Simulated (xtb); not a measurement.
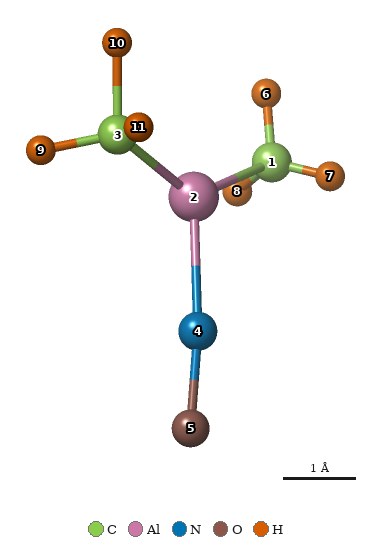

Figure 1. The input geometry (ball-and-stick view, seen at a tilt; atoms are numbered from 1 in the order of the input). Sticks mark near contacts.

**Geometry relaxation, with input and output: C2H6AlNO (part 1 of 3)**

System: C2H6AlNO.
Method: GFN2-xTB (xtb 6.7.1 later snapshot).

The atoms were displaced at random from an optimised geometry.

### The input (mol.xyz)
```
11
start
C     -1.988450    -0.039320     0.427680
Al    -0.080560     0.124660    -0.124480
C      1.562880    -0.687430     0.287580
N      0.364030     1.593390    -1.366030
O      0.587420     2.491390    -2.399210
H     -2.095900    -0.782570     1.066440
H     -2.181100     0.714760     0.812980
H     -2.581580    -0.435570    -0.425700
H      2.097690    -1.250550    -0.491690
H      1.597630    -1.523160     1.267100
H      2.611820    -0.064820     0.916230
```

### File .CHRG
```
0
```

### File .UHF
```
0
```

Launched with:
```bash
xtb mol.xyz --opt sloppy > run.log 2> xtb.err
```

### Output
```
* xtb version 6.7.1
   ID    Z sym.   atoms
    1    6 C      1, 3
    2   13 Al     2
    3    7 N      4
    4    8 O      5
    5    1 H      6-11

           -------------------------------------------------
          |                Calculation Setup                |
           -------------------------------------------------

          program call               : xtb mol.xyz --opt sloppy
          coordinate file            : mol.xyz
          omp threads                :                     1

molecular fragmentation (1/2 indicates fragments):
11111111112
# atoms in fragment 1/2:    10     1
 fragment masses (1/2) :       86.05        1.01
CMA distance (Bohr)    :   5.761
constraining FC (au)   :  0.0500

           -------------------------------------------------
          |                 G F N 2 - x T B                 |
           -------------------------------------------------

      * Hamiltonian:
        H0-scaling (s, p, d)           1.850000    2.230000    2.230000
        zeta-weighting                 0.500000
      * Dispersion:
        s8                             2.700000
        a1                             0.520000
        a2                             5.000000
        s9                             5.000000
      * Repulsion:
        kExp                           1.500000    1.000000
        rExp                           1.000000
      * Coulomb:
        alpha                          2.000000
        third order                    shell-resolved
        anisotropic                    true
        a3                             3.000000
        a5                             4.000000
        cn-shift                       1.200000
        cn-exp                         4.000000
        max-rad                        5.000000

          ...................................................
          :                      SETUP                      :
          :.................................................:
          :  # basis functions                  32          :
          :  # atomic orbitals                  31          :
          :  # shells                           17          :
          :  # electrons                        28          :
          :  max. iterations                   250          :
          :  Hamiltonian                  GFN2-xTB          :
          :  restarted?                      false          :
          :  GBSA solvation                  false          :
          :  PC potential                    false          :
          :  electronic temp.          300.0000000     K    :
          :  accuracy                    1.0000000          :
          :  -> integral cutoff          0.2500000E+02      :
          :  -> integral neglect         0.1000000E-07      :
          :  -> SCF convergence          0.1000000E-05 Eh   :
          :  -> wf. convergence          0.1000000E-03 e    :
          :  Broyden damping             0.4000000          :
          :  net charge                          0          :
          :  unpaired electrons                  0          :
          ...................................................

 iter      E             dE          RMSdq      gap      omega  full diag
   1    -15.1991524 -0.151992E+02  0.149E+01    0.18       0.0  T
   2    -15.2383117 -0.391593E-01  0.123E+01    0.17       1.0  T
   3    -15.2927174 -0.544057E-01  0.627E+00    0.04       1.0  T
   4    -15.2997422 -0.702480E-02  0.207E+00    0.06       1.0  T
   5    -15.3127288 -0.129866E-01  0.791E-01    0.02       1.0  T
   6    -15.3127615 -0.327540E-04  0.773E-01    0.03       1.0  T
   7    -15.3139929 -0.123136E-02  0.400E-01    0.02       1.0  T
   8    -15.3141096 -0.116663E-03  0.318E-01    0.01       1.0  T
   9    -15.3140923  0.172106E-04  0.235E-01    0.02       1.0  T
  10    -15.3141683 -0.759585E-04  0.725E-02    0.01       1.0  T
  11    -15.3141751 -0.674494E-05  0.608E-02    0.01       1.0  T
  12    -15.3141805 -0.544009E-05  0.774E-03    0.01       3.9  T
  13    -15.3141806 -0.905469E-07  0.328E-03    0.01       9.2  T
  14    -15.3141806 -0.405402E-07  0.334E-03    0.01       9.0  T
  15    -15.3141806 -0.118504E-07  0.137E-03    0.01      22.0  T
  16    -15.3141806 -0.398334E-08  0.339E-04    0.01      89.0  T
  17    -15.3141806 -0.205970E-09  0.330E-04    0.01      91.2  T

   *** convergence criteria satisfied after 17 iterations ***

         #    Occupation            Energy/Eh            Energy/eV
      -------------------------------------------------------------
         1        2.0000           -0.6578451             -17.9009
       ...           ...                  ...                  ...
         8        2.0000           -0.4820369             -13.1169
         9        2.0000           -0.4812912             -13.0966
        10        2.0000           -0.4707493             -12.8097
        11        2.0000           -0.4484541             -12.2031
        12        2.0000           -0.4435928             -12.0708
        13        2.0000           -0.4053677             -11.0306
        14        1.0869           -0.3442344              -9.3671 (HOMO)
        15        0.9131           -0.3439035              -9.3581 (LUMO)
        16                         -0.2461092              -6.6970
        17                         -0.1844017              -5.0178
        18                         -0.1456443              -3.9632
        19                         -0.0912307              -2.4825
       ...                                ...                  ...
        31                          0.9270439              25.2261
      -------------------------------------------------------------
                  HL-Gap            0.0003309 Eh            0.0090 eV
             Fermi-level           -0.3440689 Eh           -9.3626 eV

 SCC (total)                   0 d,  0 h,  0 min,  0.005 sec
 SCC setup                      ...        0 min,  0.000 sec (  1.085%)
 Dispersion                     ...        0 min,  0.000 sec (  0.823%)
 classical contributions        ...        0 min,  0.000 sec (  0.122%)
 integral evaluation            ...        0 min,  0.001 sec ( 11.209%)
 iterations                     ...        0 min,  0.003 sec ( 65.247%)
 molecular gradient             ...        0 min,  0.001 sec ( 20.311%)
 printout                       ...        0 min,  0.000 sec (  0.991%)

         :::::::::::::::::::::::::::::::::::::::::::::::::::::
         ::                     SUMMARY                     ::
         :::::::::::::::::::::::::::::::::::::::::::::::::::::
         :: total energy             -15.117663155572 Eh    ::
         :: gradient norm              0.481906287420 Eh/a0 ::
         :: HOMO-LUMO gap              0.009004214299 eV    ::
         ::.................................................::
         :: SCC energy               -15.314166178573 Eh    ::
         :: -> isotropic ES            0.045575158625 Eh    ::
         :: -> anisotropic ES          0.000802428710 Eh    ::
         :: -> anisotropic XC          0.000681244324 Eh    ::
         :: -> dispersion             -0.004548041977 Eh    ::
         :: repulsion energy           0.196503023001 Eh    ::
         :: add. restraining           0.000000000000 Eh    ::
         :: total charge              -0.000000000000 e     ::
         :::::::::::::::::::::::::::::::::::::::::::::::::::::

      -----------------------------------------------------------
     |                   =====================                   |
     |                        A N C O P T                        |
     |                   =====================                   |
     |               Approximate Normal Coordinate               |
     |                Rational Function Optimizer                |
      -----------------------------------------------------------

          ...................................................
          :                      SETUP                      :
          :.................................................:
          :   optimization level            sloppy          :
          :   max. optcycles                   200          :
          :   ANC micro-cycles                  20          :
          :   degrees of freedom                27          :
          :.................................................:
          :   RF solver                   davidson          :
          :   write xtbopt.log                true          :
          :   linear?                        false          :
          :   energy convergence         0.1000000E-03 Eh   :
          :   grad. convergence          0.6000000E-02 Eh/α :
          :   maximum RF displ.          1.0000000          :
          :   Hlow (freq-cutoff)         0.1000000E-01      :
          :   Hmax (freq-cutoff)         5.0000000          :
          :   S6 in model hess.         20.0000000          :
          ...................................................

generating ANC from exact Hessian ...
Using Lindh-Hessian (1995)
 Shifting diagonal of input Hessian by    1.0061077580205101E-002
 Lowest  eigenvalues of input Hessian
    0.010000    0.000000    0.000000    0.000000    0.000000    0.000000
    0.000000    0.011158    0.012401    0.013578    0.014382    0.016303
    0.018669    0.027257    0.033680    0.040362    0.044959    0.051491
 Highest eigenvalues
    0.713863    0.890860    0.994833    1.319027    1.415907    1.886018

........................................................................
.............................. CYCLE    1 ..............................
........................................................................

 iter      E             dE          RMSdq      gap      omega  full diag
   1    -15.3141806 -0.153142E+02  0.284E-05    0.01       0.0  T
   2    -15.3141806  0.360068E-11  0.429E-05    0.01     702.7  T
   3    -15.3141806 -0.432543E-11  0.162E-05    0.01    1862.5  T
     SCC iter.                  ...        0 min,  0.001 sec
     gradient                   ...        0 min,  0.001 sec
 * total energy  :   -15.1176632 Eh     change       -0.2245510E-09 Eh
   gradient norm :     0.4819065 Eh/α   predicted     0.0000000E+00 (-100.00%)
   displ. norm   :     0.4338014 α      lambda       -0.1751321E+00
   maximum displ.:     0.2530102 α      in ANC's #21, #27, #17, ...

........................................................................
.............................. CYCLE    2 ..............................
........................................................................

 iter      E             dE          RMSdq      gap      omega  full diag
   1    -15.3538437 -0.153538E+02  0.137E+00    0.01       0.0  T
   2    -15.3546938 -0.850096E-03  0.912E-01    0.01       1.0  T
   3    -15.3564558 -0.176200E-02  0.476E-01    0.01       1.0  T
   4    -15.3566260 -0.170174E-03  0.236E-01    0.01       1.0  T
   5    -15.3565491  0.768565E-04  0.278E-01    0.01       1.0  T
   6    -15.3566678 -0.118696E-03  0.869E-02    0.01       1.0  T
   7    -15.3566729 -0.502547E-05  0.274E-02    0.01       1.1  T
   8    -15.3566730 -0.150262E-06  0.208E-02    0.01       1.5  T
   9    -15.3566738 -0.815472E-06  0.857E-03    0.01       3.5  T
  10    -15.3566739 -0.107685E-06  0.419E-03    0.01       7.2  T
  11    -15.3566740 -0.145031E-07  0.194E-03    0.01      15.6  T
  12    -15.3566740 -0.346356E-08  0.791E-04    0.01      38.1  T
  13    -15.3566740 -0.956074E-09  0.210E-04    0.01     143.3  T
     SCC iter.                  ...        0 min,  0.002 sec
     gradient                   ...        0 min,  0.001 sec
 * total energy  :   -15.2287523 Eh     change       -0.1110891E+00 Eh
   gradient norm :     0.1555098 Eh/α   predicted    -0.1040445E+00 (  -6.34%)
   displ. norm   :     0.4126083 α      lambda       -0.5367438E-01
   maximum displ.:     0.2532755 α      in ANC's #17, #15, #22, ...

........................................................................
.............................. CYCLE    3 ..............................
........................................................................

 iter      E             dE          RMSdq      gap      omega  full diag
   1    -15.4030821 -0.154031E+02  0.173E+00    0.01       0.0  T
   2    -15.4045482 -0.146608E-02  0.103E+00    0.01       1.0  T
   3    -15.4052389 -0.690719E-03  0.118E+00    0.03       1.0  T
   4    -15.4059875 -0.748640E-03  0.510E-01    0.01       1.0  T
   5    -15.4060086 -0.211000E-04  0.391E-01    0.02       1.0  T
   6    -15.4061708 -0.162170E-03  0.106E-01    0.01       1.0  T
   7    -15.4061834 -0.126387E-04  0.273E-02    0.01       1.1  T
   8    -15.4061842 -0.714598E-06  0.155E-02    0.01       1.9  T
   9    -15.4061843 -0.189941E-06  0.123E-02    0.01       2.5  T
  10    -15.4061844 -0.329806E-07  0.688E-03    0.01       4.4  T
  11    -15.4061844 -0.449580E-07  0.345E-03    0.01       8.7  T
  12    -15.4061844 -0.889556E-08  0.106E-03    0.01      28.4  T
  13    -15.4061844 -0.102421E-08  0.308E-04    0.01      97.9  T
  14    -15.4061844 -0.400373E-10  0.877E-05    0.01     343.8  T
     SCC iter.                  ...        0 min,  0.002 sec
     gradient                   ...        0 min,  0.001 sec
 * total energy  :   -15.2553242 Eh     change       -0.2657190E-01 Eh
   gradient norm :     0.0733283 Eh/α   predicted    -0.3140609E-01 (  18.19%)
   displ. norm   :     0.4682192 α      lambda       -0.1164872E-01
   maximum displ.:     0.3440487 α      in ANC's #6, #7, #11, ...

........................................................................
.............................. CYCLE    4 ..............................
........................................................................
```

The xtb run behind this (11 atoms in its input) needed 0.06 s on one thread of Arm Neoverse V2. The host was shared with other jobs.
